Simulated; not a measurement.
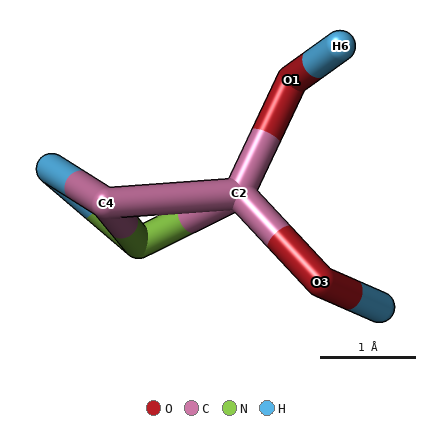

**Figure 1.** The input geometry (stick view, seen at a tilt; atoms are numbered from 1 in the order of the input).

Molecular dynamics, with input and output: C₂H₃NO₂ (part 1 of 4)

- system: C₂H₃NO₂
- method: RKS PBE/def2-SVP

It belongs to a series of runs on one base structure; here: dynamics from the highest image of the converged band. Figures and captions count atoms from 1; the log counts them from 0 in places.

### Input
```yaml
crystal:
  periodic: [false, false, false]
  atoms:
    - { symbol: O, position_ang: [-0.712055, 0.975603, -0.596993] }
    - { symbol: C, position_ang: [0.096456, 0.050209, 0.039946] }
    - { symbol: O, position_ang: [1.449994, 0.296312, 0.00778] }
    - { symbol: C, position_ang: [-0.369276, -0.765156, 1.182452] }
    - { symbol: "N", position_ang: [-0.303315, -1.329739, -0.114836] }
    - { symbol: H, position_ang: [-0.491005, 1.850631, -0.220974] }
    - { symbol: H, position_ang: [1.729095, 0.250419, -0.930379] }
    - { symbol: H, position_ang: [-1.307794, -1.385277, 0.577104] }
basis:
  gaussian: { orbitals: def2-SVP }
hamiltonian:
  xc: pbe
md:
  timestep: 0.5
  n_steps: 200
  ensemble: nve
  temperature: 100.0
  initial_velocities: maxwell_boltzmann
  seed: 10427
```

Launch command:
```bash
dft run input.yaml --threads 2 --pin off --max-ram 3072MiB --backend cpu --events-out ev --progress --plain --runs-dir out
```

### Log
```
Engine: dft, aarch64-unknown-linux-gnu
Functional definition: PBE
  parameter kappa = 0.804
  parameter beta = 0.06672455060314922
  exchange = pbe_x(kappa = kappa, mu = beta*pi^2/3)
  correlation = pbe_c(beta = beta)
948 factors; their error is unknown
mean field evaluation 1: about -7680.9564 eV, gradient 5.9e1 eV
mean field evaluation 2: about -7671.3374 eV, gradient 9.4e1 eV
mean field evaluation 4: about -7687.4086 eV, gradient 8.8e0 eV
mean field evaluation 8: about -7687.5762 eV, gradient 4.7e-2 eV
mean field evaluation 16: about -7687.5117 eV, gradient 1.1e-4 eV
mean field -7687.51172438 eV, -282.5108450885 hartree, gradient 6.4e-6 eV, S^2 0.000000; 0 other end points of the search recorded, 0 dependent functions left out
the calculation of the forces begins
reference -7687.51174930 eV, -282.5108460042 hartree; 19, 19 occupied and 66, 66 virtual orbitals, 948 factors
md step     0: t =     0.00 fs  T =   100.0 K  F+E_penalty+E_count = -7687.51172438 eV  E_kin = 0.077556 eV  conserved = -7687.43416838 eV  (29 SCF iters)
these checks for a lower state are left out or cut short: starts, cluster_reference, orbital_swaps, neighbouring_geometries, increment
948 factors; their error is unknown
mean field -7687.51073826 eV, -282.5108088492 hartree, gradient 1.3e-5 eV, S^2 0.000000; 0 other end points of the search recorded, 0 dependent functions left out
the calculation of the forces begins
reference -7687.51076322 eV, -282.5108097663 hartree; 19, 19 occupied and 66, 66 virtual orbitals, 948 factors
md step     1: t =     0.50 fs  T =    98.8 K  F+E_penalty+E_count = -7687.51073826 eV  E_kin = 0.076587 eV  conserved = -7687.43415161 eV  (32 SCF iters)
[... from here on the SCF iterations and repeated set-up lines of each step are left out, up to the last step ...]
md step     2: t =     1.00 fs  T =    95.3 K  F+E_penalty+E_count = -7687.50802018 eV  E_kin = 0.073909 eV  conserved = -7687.43411114 eV  (32 SCF iters)
md step     3: t =     1.50 fs  T =    90.4 K  F+E_penalty+E_count = -7687.50419669 eV  E_kin = 0.070133 eV  conserved = -7687.43406326 eV  (32 SCF iters)
md step     4: t =     2.00 fs  T =    85.1 K  F+E_penalty+E_count = -7687.50001351 eV  E_kin = 0.065988 eV  conserved = -7687.43402564 eV  (32 SCF iters)
md step     5: t =     2.50 fs  T =    80.0 K  F+E_penalty+E_count = -7687.49605873 eV  E_kin = 0.062048 eV  conserved = -7687.43401025 eV  (32 SCF iters)
md step     6: t =     3.00 fs  T =    75.5 K  F+E_penalty+E_count = -7687.49257492 eV  E_kin = 0.058556 eV  conserved = -7687.43401879 eV  (32 SCF iters)
md step     7: t =     3.50 fs  T =    71.4 K  F+E_penalty+E_count = -7687.48942989 eV  E_kin = 0.055387 eV  conserved = -7687.43404302 eV  (32 SCF iters)
md step     8: t =     4.00 fs  T =    67.3 K  F+E_penalty+E_count = -7687.48624778 eV  E_kin = 0.052180 eV  conserved = -7687.43406798 eV  (32 SCF iters)
md step     9: t =     4.50 fs  T =    62.6 K  F+E_penalty+E_count = -7687.48264318 eV  E_kin = 0.048565 eV  conserved = -7687.43407823 eV  (32 SCF iters)
md step    10: t =     5.00 fs  T =    57.2 K  F+E_penalty+E_count = -7687.47846143 eV  E_kin = 0.044397 eV  conserved = -7687.43406413 eV  (32 SCF iters)
md step    11: t =     5.50 fs  T =    51.4 K  F+E_penalty+E_count = -7687.47392505 eV  E_kin = 0.039898 eV  conserved = -7687.43402715 eV  (33 SCF iters)
md step    12: t =     6.00 fs  T =    45.9 K  F+E_penalty+E_count = -7687.46961382 eV  E_kin = 0.035635 eV  conserved = -7687.43397914 eV  (33 SCF iters)
md step    13: t =     6.50 fs  T =    41.7 K  F+E_penalty+E_count = -7687.46627717 eV  E_kin = 0.032339 eV  conserved = -7687.43393821 eV  (33 SCF iters)
md step    14: t =     7.00 fs  T =    39.5 K  F+E_penalty+E_count = -7687.46455350 eV  E_kin = 0.030634 eV  conserved = -7687.43391967 eV  (32 SCF iters)
md step    15: t =     7.50 fs  T =    39.7 K  F+E_penalty+E_count = -7687.46473599 eV  E_kin = 0.030809 eV  conserved = -7687.43392746 eV  (32 SCF iters)
md step    16: t =     8.00 fs  T =    42.2 K  F+E_penalty+E_count = -7687.46671452 eV  E_kin = 0.032764 eV  conserved = -7687.43395099 eV  (32 SCF iters)
md step    17: t =     8.50 fs  T =    46.6 K  F+E_penalty+E_count = -7687.47013674 eV  E_kin = 0.036166 eV  conserved = -7687.43397081 eV  (32 SCF iters)
md step    18: t =     9.00 fs  T =    52.5 K  F+E_penalty+E_count = -7687.47470821 eV  E_kin = 0.040740 eV  conserved = -7687.43396824 eV  (51 SCF iters)
md step    19: t =     9.50 fs  T =    60.0 K  F+E_penalty+E_count = -7687.48048145 eV  E_kin = 0.046547 eV  conserved = -7687.43393424 eV  (32 SCF iters)
md step    20: t =    10.00 fs  T =    69.8 K  F+E_penalty+E_count = -7687.48799883 eV  E_kin = 0.054127 eV  conserved = -7687.43387224 eV  (32 SCF iters)
md step    21: t =    10.50 fs  T =    83.1 K  F+E_penalty+E_count = -7687.49824034 eV  E_kin = 0.064445 eV  conserved = -7687.43379540 eV  (32 SCF iters)
md step    22: t =    11.00 fs  T =   101.5 K  F+E_penalty+E_count = -7687.51242252 eV  E_kin = 0.078703 eV  conserved = -7687.43371922 eV  (32 SCF iters)
md step    23: t =    11.50 fs  T =   126.5 K  F+E_penalty+E_count = -7687.53175894 eV  E_kin = 0.098105 eV  conserved = -7687.43365429 eV  (32 SCF iters)
md step    24: t =    12.00 fs  T =   159.5 K  F+E_penalty+E_count = -7687.55729811 eV  E_kin = 0.123696 eV  conserved = -7687.43360166 eV  (32 SCF iters)
md step    25: t =    12.50 fs  T =   201.6 K  F+E_penalty+E_count = -7687.58991197 eV  E_kin = 0.156359 eV  conserved = -7687.43355264 eV  (31 SCF iters)
md step    26: t =    13.00 fs  T =   253.9 K  F+E_penalty+E_count = -7687.63043859 eV  E_kin = 0.196945 eV  conserved = -7687.43349391 eV  (31 SCF iters)
md step    27: t =    13.50 fs  T =   317.8 K  F+E_penalty+E_count = -7687.67990998 eV  E_kin = 0.246496 eV  conserved = -7687.43341384 eV  (31 SCF iters)
md step    28: t =    14.00 fs  T =   395.1 K  F+E_penalty+E_count = -7687.73975535 eV  E_kin = 0.306445 eV  conserved = -7687.43331000 eV  (31 SCF iters)
md step    29: t =    14.50 fs  T =   488.2 K  F+E_penalty+E_count = -7687.81185919 eV  E_kin = 0.378664 eV  conserved = -7687.43319517 eV  (31 SCF iters)
md step    30: t =    15.00 fs  T =   599.9 K  F+E_penalty+E_count = -7687.89838402 eV  E_kin = 0.465285 eV  conserved = -7687.43309940 eV  (31 SCF iters)
md step    31: t =    15.50 fs  T =   732.7 K  F+E_penalty+E_count = -7688.00133718 eV  E_kin = 0.568275 eV  conserved = -7687.43306245 eV  (31 SCF iters)
md step    32: t =    16.00 fs  T =   888.2 K  F+E_penalty+E_count = -7688.12197485 eV  E_kin = 0.688851 eV  conserved = -7687.43312372 eV  (32 SCF iters)
md step    33: t =    16.50 fs  T =  1066.2 K  F+E_penalty+E_count = -7688.26021586 eV  E_kin = 0.826907 eV  conserved = -7687.43330853 eV  (30 SCF iters)
md step    34: t =    17.00 fs  T =  1264.4 K  F+E_penalty+E_count = -7688.41426613 eV  E_kin = 0.980644 eV  conserved = -7687.43362230 eV  (31 SCF iters)
md step    35: t =    17.50 fs  T =  1478.3 K  F+E_penalty+E_count = -7688.58055671 eV  E_kin = 1.146503 eV  conserved = -7687.43405343 eV  (32 SCF iters)
md step    36: t =    18.00 fs  T =  1701.2 K  F+E_penalty+E_count = -7688.75396479 eV  E_kin = 1.319384 eV  conserved = -7687.43458047 eV  (32 SCF iters)
md step    37: t =    18.50 fs  T =  1925.1 K  F+E_penalty+E_count = -7688.92820186 eV  E_kin = 1.493025 eV  conserved = -7687.43517704 eV  (30 SCF iters)
md step    38: t =    19.00 fs  T =  2141.0 K  F+E_penalty+E_count = -7689.09628431 eV  E_kin = 1.660479 eV  conserved = -7687.43580563 eV  (30 SCF iters)
md step    39: t =    19.50 fs  T =  2339.8 K  F+E_penalty+E_count = -7689.25110147 eV  E_kin = 1.814685 eV  conserved = -7687.43641651 eV  (31 SCF iters)
md step    40: t =    20.00 fs  T =  2513.2 K  F+E_penalty+E_count = -7689.38606807 eV  E_kin = 1.949113 eV  conserved = -7687.43695484 eV  (30 SCF iters)
md step    41: t =    20.50 fs  T =  2654.1 K  F+E_penalty+E_count = -7689.49577070 eV  E_kin = 2.058395 eV  conserved = -7687.43737520 eV  (30 SCF iters)
md step    42: t =    21.00 fs  T =  2757.8 K  F+E_penalty+E_count = -7689.57645851 eV  E_kin = 2.138809 eV  conserved = -7687.43764914 eV  (31 SCF iters)
md step    43: t =    21.50 fs  T =  2821.9 K  F+E_penalty+E_count = -7689.62630832 eV  E_kin = 2.188541 eV  conserved = -7687.43776729 eV  (31 SCF iters)
md step    44: t =    22.00 fs  T =  2846.6 K  F+E_penalty+E_count = -7689.64547182 eV  E_kin = 2.207737 eV  conserved = -7687.43773495 eV  (32 SCF iters)
md step    45: t =    22.50 fs  T =  2834.6 K  F+E_penalty+E_count = -7689.63596952 eV  E_kin = 2.198403 eV  conserved = -7687.43756683 eV  (31 SCF iters)
md step    46: t =    23.00 fs  T =  2790.5 K  F+E_penalty+E_count = -7689.60149845 eV  E_kin = 2.164215 eV  conserved = -7687.43728360 eV  (31 SCF iters)
md step    47: t =    23.50 fs  T =  2720.9 K  F+E_penalty+E_count = -7689.54717274 eV  E_kin = 2.110258 eV  conserved = -7687.43691424 eV  (31 SCF iters)
md step    48: t =    24.00 fs  T =  2633.8 K  F+E_penalty+E_count = -7689.47915510 eV  E_kin = 2.042660 eV  conserved = -7687.43649513 eV  (31 SCF iters)
md step    49: t =    24.50 fs  T =  2537.6 K  F+E_penalty+E_count = -7689.40415971 eV  E_kin = 1.968089 eV  conserved = -7687.43607047 eV  (31 SCF iters)
md step    50: t =    25.00 fs  T =  2441.0 K  F+E_penalty+E_count = -7689.32884013 eV  E_kin = 1.893156 eV  conserved = -7687.43568445 eV  (31 SCF iters)
md step    51: t =    25.50 fs  T =  2351.6 K  F+E_penalty+E_count = -7689.25916053 eV  E_kin = 1.823788 eV  conserved = -7687.43537276 eV  (51 SCF iters)
md step    52: t =    26.00 fs  T =  2275.4 K  F+E_penalty+E_count = -7689.19987936 eV  E_kin = 1.764722 eV  conserved = -7687.43515767 eV  (31 SCF iters)
md step    53: t =    26.50 fs  T =  2216.7 K  F+E_penalty+E_count = -7689.15422876 eV  E_kin = 1.719182 eV  conserved = -7687.43504683 eV  (31 SCF iters)
md step    54: t =    27.00 fs  T =  2177.4 K  F+E_penalty+E_count = -7689.12378175 eV  E_kin = 1.688736 eV  conserved = -7687.43504552 eV  (31 SCF iters)
md step    55: t =    27.50 fs  T =  2157.4 K  F+E_penalty+E_count = -7689.10836188 eV  E_kin = 1.673198 eV  conserved = -7687.43516371 eV  (31 SCF iters)
md step    56: t =    28.00 fs  T =  2153.8 K  F+E_penalty+E_count = -7689.10584725 eV  E_kin = 1.670419 eV  conserved = -7687.43542782 eV  (31 SCF iters)
md step    57: t =    28.50 fs  T =  2160.8 K  F+E_penalty+E_count = -7689.11174087 eV  E_kin = 1.675867 eV  conserved = -7687.43587388 eV  (31 SCF iters)
md step    58: t =    29.00 fs  T =  2168.8 K  F+E_penalty+E_count = -7689.11859298 eV  E_kin = 1.682067 eV  conserved = -7687.43652612 eV  (32 SCF iters)
md step    59: t =    29.50 fs  T =  2164.0 K  F+E_penalty+E_count = -7689.11564955 eV  E_kin = 1.678305 eV  conserved = -7687.43734463 eV  (32 SCF iters)
md step    60: t =    30.00 fs  T =  2129.2 K  F+E_penalty+E_count = -7689.08946575 eV  E_kin = 1.651297 eV  conserved = -7687.43816832 eV  (33 SCF iters)
md step    61: t =    30.50 fs  T =  2047.2 K  F+E_penalty+E_count = -7689.02641274 eV  E_kin = 1.587759 eV  conserved = -7687.43865390 eV  (33 SCF iters)
md step    62: t =    31.00 fs  T =  1907.7 K  F+E_penalty+E_count = -7688.91787900 eV  E_kin = 1.479558 eV  conserved = -7687.43832086 eV  (33 SCF iters)
md step    63: t =    31.50 fs  T =  1715.3 K  F+E_penalty+E_count = -7688.76721525 eV  E_kin = 1.330339 eV  conserved = -7687.43687659 eV  (33 SCF iters)
md step    64: t =    32.00 fs  T =  1494.8 K  F+E_penalty+E_count = -7688.59394296 eV  E_kin = 1.159317 eV  conserved = -7687.43462625 eV  (33 SCF iters)
md step    65: t =    32.50 fs  T =  1285.2 K  F+E_penalty+E_count = -7688.42931388 eV  E_kin = 0.996714 eV  conserved = -7687.43259985 eV  (33 SCF iters)
md step    66: t =    33.00 fs  T =  1121.7 K  F+E_penalty+E_count = -7688.30181305 eV  E_kin = 0.869928 eV  conserved = -7687.43188469 eV  (33 SCF iters)
md step    67: t =    33.50 fs  T =  1017.9 K  F+E_penalty+E_count = -7688.22206385 eV  E_kin = 0.789464 eV  conserved = -7687.43259968 eV  (34 SCF iters)
md step    68: t =    34.00 fs  T =   962.8 K  F+E_penalty+E_count = -7688.18058804 eV  E_kin = 0.746695 eV  conserved = -7687.43389305 eV  (32 SCF iters)
md step    69: t =    34.50 fs  T =   933.8 K  F+E_penalty+E_count = -7688.15905222 eV  E_kin = 0.724197 eV  conserved = -7687.43485484 eV  (32 SCF iters)
md step    70: t =    35.00 fs  T =   912.9 K  F+E_penalty+E_count = -7688.14313649 eV  E_kin = 0.707976 eV  conserved = -7687.43516037 eV  (33 SCF iters)
md step    71: t =    35.50 fs  T =   893.3 K  F+E_penalty+E_count = -7688.12779029 eV  E_kin = 0.692809 eV  conserved = -7687.43498155 eV  (33 SCF iters)
md step    72: t =    36.00 fs  T =   877.7 K  F+E_penalty+E_count = -7688.11533104 eV  E_kin = 0.680714 eV  conserved = -7687.43461690 eV  (33 SCF iters)
md step    73: t =    36.50 fs  T =   872.9 K  F+E_penalty+E_count = -7688.11128245 eV  E_kin = 0.677015 eV  conserved = -7687.43426772 eV  (32 SCF iters)
md step    74: t =    37.00 fs  T =   886.2 K  F+E_penalty+E_count = -7688.12129157 eV  E_kin = 0.687278 eV  conserved = -7687.43401383 eV  (32 SCF iters)
md step    75: t =    37.50 fs  T =   923.1 K  F+E_penalty+E_count = -7688.14975408 eV  E_kin = 0.715892 eV  conserved = -7687.43386257 eV  (32 SCF iters)
md step    76: t =    38.00 fs  T =   987.3 K  F+E_penalty+E_count = -7688.19951695 eV  E_kin = 0.765713 eV  conserved = -7687.43380375 eV  (31 SCF iters)
md step    77: t =    38.50 fs  T =  1080.6 K  F+E_penalty+E_count = -7688.27192530 eV  E_kin = 0.838094 eV  conserved = -7687.43383141 eV  (33 SCF iters)
md step    78: t =    39.00 fs  T =  1202.9 K  F+E_penalty+E_count = -7688.36686444 eV  E_kin = 0.932918 eV  conserved = -7687.43394651 eV  (33 SCF iters)
md step    79: t =    39.50 fs  T =  1352.0 K  F+E_penalty+E_count = -7688.48273525 eV  E_kin = 1.048584 eV  conserved = -7687.43415167 eV  (32 SCF iters)
md step    80: t =    40.00 fs  T =  1524.0 K  F+E_penalty+E_count = -7688.61641907 eV  E_kin = 1.181973 eV  conserved = -7687.43444643 eV  (31 SCF iters)
md step    81: t =    40.50 fs  T =  1712.9 K  F+E_penalty+E_count = -7688.76329567 eV  E_kin = 1.328473 eV  conserved = -7687.43482252 eV  (32 SCF iters)
md step    82: t =    41.00 fs  T =  1911.0 K  F+E_penalty+E_count = -7688.91737552 eV  E_kin = 1.482118 eV  conserved = -7687.43525751 eV  (31 SCF iters)
md step    83: t =    41.50 fs  T =  2109.4 K  F+E_penalty+E_count = -7689.07163438 eV  E_kin = 1.635929 eV  conserved = -7687.43570518 eV  (50 SCF iters)
md step    84: t =    42.00 fs  T =  2298.4 K  F+E_penalty+E_count = -7689.21866829 eV  E_kin = 1.782575 eV  conserved = -7687.43609303 eV  (31 SCF iters)
md step    85: t =    42.50 fs  T =  2469.7 K  F+E_penalty+E_count = -7689.35172937 eV  E_kin = 1.915401 eV  conserved = -7687.43632841 eV  (31 SCF iters)
md step    86: t =    43.00 fs  T =  2617.1 K  F+E_penalty+E_count = -7689.46602619 eV  E_kin = 2.029689 eV  conserved = -7687.43633748 eV  (31 SCF iters)
md step    87: t =    43.50 fs  T =  2738.2 K  F+E_penalty+E_count = -7689.55978334 eV  E_kin = 2.123656 eV  conserved = -7687.43612726 eV  (31 SCF iters)
md step    88: t =    44.00 fs  T =  2834.6 K  F+E_penalty+E_count = -7689.63424604 eV  E_kin = 2.198416 eV  conserved = -7687.43582963 eV  (31 SCF iters)
md step    89: t =    44.50 fs  T =  2909.4 K  F+E_penalty+E_count = -7689.69208589 eV  E_kin = 2.256428 eV  conserved = -7687.43565766 eV  (31 SCF iters)
md step    90: t =    45.00 fs  T =  2964.3 K  F+E_penalty+E_count = -7689.73479526 eV  E_kin = 2.299031 eV  conserved = -7687.43576463 eV  (31 SCF iters)
md step    91: t =    45.50 fs  T =  2997.5 K  F+E_penalty+E_count = -7689.76085407 eV  E_kin = 2.324738 eV  conserved = -7687.43611596 eV  (31 SCF iters)
md step    92: t =    46.00 fs  T =  3003.9 K  F+E_penalty+E_count = -7689.76622502 eV  E_kin = 2.329712 eV  conserved = -7687.43651341 eV  (31 SCF iters)
md step    93: t =    46.50 fs  T =  2978.6 K  F+E_penalty+E_count = -7689.74685235 eV  E_kin = 2.310107 eV  conserved = -7687.43674490 eV  (31 SCF iters)
md step    94: t =    47.00 fs  T =  2919.9 K  F+E_penalty+E_count = -7689.70126048 eV  E_kin = 2.264543 eV  conserved = -7687.43671717 eV  (31 SCF iters)
md step    95: t =    47.50 fs  T =  2830.4 K  F+E_penalty+E_count = -7689.63160352 eV  E_kin = 2.195138 eV  conserved = -7687.43646549 eV  (31 SCF iters)
md step    96: t =    48.00 fs  T =  2716.7 K  F+E_penalty+E_count = -7689.54301500 eV  E_kin = 2.106926 eV  conserved = -7687.43608941 eV  (31 SCF iters)
md step    97: t =    48.50 fs  T =  2587.1 K  F+E_penalty+E_count = -7689.44212964 eV  E_kin = 2.006443 eV  conserved = -7687.43568655 eV  (31 SCF iters)
md step    98: t =    49.00 fs  T =  2450.3 K  F+E_penalty+E_count = -7689.33567618 eV  E_kin = 1.900355 eV  conserved = -7687.43532104 eV  (31 SCF iters)
md step    99: t =    49.50 fs  T =  2313.9 K  F+E_penalty+E_count = -7689.22957131 eV  E_kin = 1.794550 eV  conserved = -7687.43502116 eV  (31 SCF iters)
md step   100: t =    50.00 fs  T =  2183.9 K  F+E_penalty+E_count = -7689.12853926 eV  E_kin = 1.693746 eV  conserved = -7687.43479351 eV  (32 SCF iters)
md step   101: t =    50.50 fs  T =  2064.9 K  F+E_penalty+E_count = -7689.03606441 eV  E_kin = 1.601430 eV  conserved = -7687.43463401 eV  (31 SCF iters)
md step   102: t =    51.00 fs  T =  1959.8 K  F+E_penalty+E_count = -7688.95447715 eV  E_kin = 1.519937 eV  conserved = -7687.43454026 eV  (31 SCF iters)
md step   103: t =    51.50 fs  T =  1870.2 K  F+E_penalty+E_count = -7688.88500643 eV  E_kin = 1.450489 eV  conserved = -7687.43451784 eV  (31 SCF iters)
md step   104: t =    52.00 fs  T =  1796.3 K  F+E_penalty+E_count = -7688.82770545 eV  E_kin = 1.393125 eV  conserved = -7687.43458075 eV  (31 SCF iters)
md step   105: t =    52.50 fs  T =  1736.2 K  F+E_penalty+E_count = -7688.78124606 eV  E_kin = 1.346498 eV  conserved = -7687.43474772 eV  (32 SCF iters)
md step   106: t =    53.00 fs  T =  1686.0 K  F+E_penalty+E_count = -7688.74264795 eV  E_kin = 1.307613 eV  conserved = -7687.43503450 eV  (31 SCF iters)
md step   107: t =    53.50 fs  T =  1639.6 K  F+E_penalty+E_count = -7688.70706267 eV  E_kin = 1.271617 eV  conserved = -7687.43544575 eV  (31 SCF iters)
md step   108: t =    54.00 fs  T =  1588.3 K  F+E_penalty+E_count = -7688.66775526 eV  E_kin = 1.231794 eV  conserved = -7687.43596158 eV  (32 SCF iters)
```

Timing: the PBE/def2-SVP dynamics run behind this (8 atoms in its input) took 6 min (wall time) on 2 threads of Arm Neoverse N1, with a peak memory of 0.15 GiB. The host was shared, so the time is rough. The program was a development build.
